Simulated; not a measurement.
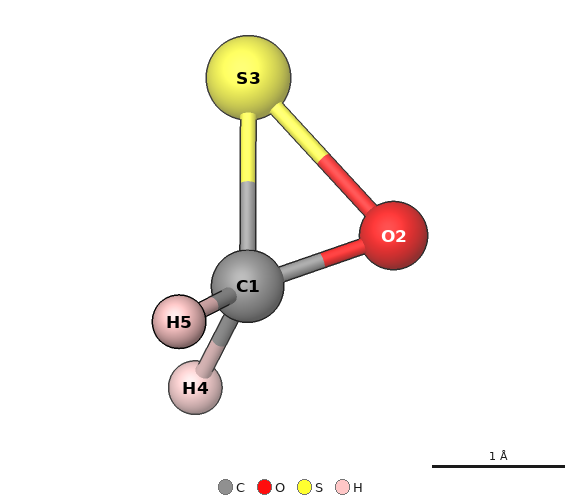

(Drawn from a calculation with the program.)

Orthographic view. Distant atoms are faded towards the background colour. Geometry: atoms displaced at random (about 0.09 Å) from a stationary point of PBE0-D4.

Give the geometry as a Z-matrix, atoms in numerical order, with these reference atoms: 2 to 1; 3 to 2, 1; 4 to 1, 2, 3; 5 to 1, 2, 3.

```
C  
O    1   1.211
S    2   1.694   1    71.9
H    1   1.276   2   107.9   3    97.9
H    1   1.032   2   137.8   3  -118.7
```

Cost: the PBE-D4/def2-TZVPP run behind this (5 atoms in its input) took 0.95 s on 2 threads (processor not recorded). The program was a development build.
